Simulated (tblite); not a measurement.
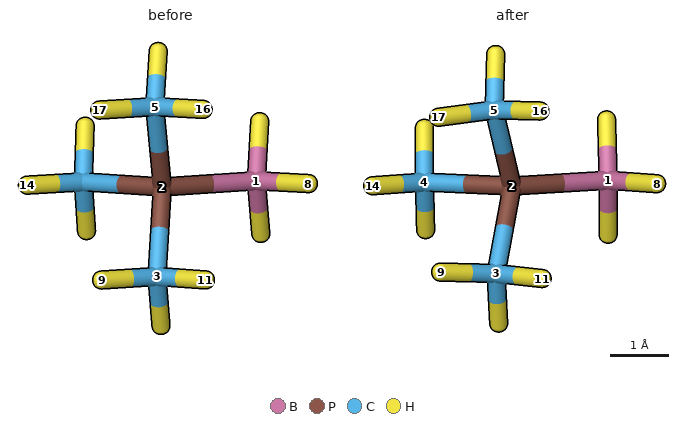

The structure of C3H12BP before (left) and after (right) a relaxation, at one scale.

The picture is a stick view, seen at a tilt.

Method: tblite, GFN2-xTB geometry optimisation, gas phase. 

### What changed between the two?

The largest move after the best rigid fit is that of the B atom, 0.20 Å. Largest moves by element: B 0.20 Å, P 0.16 Å, H 0.15 Å, C 0.08 Å. Among the contacts that change: B–P 1.881 → 1.922 Å, C–H 1.120 → 1.088 Å, C–P 1.811 → 1.836 Å, B–H 1.203 → 1.193 Å. Among the angles between lasting bonds that change: C–P–C 109.6° → 101.9°, C–P–C 109.0° → 101.9°, B–P–C 109.5° → 116.2°. Over 23 geometry steps the energy falls by 7.82 kcal/mol. Cost: 0.13 s on 1 thread of Arm Neoverse V1, with other jobs on the host.
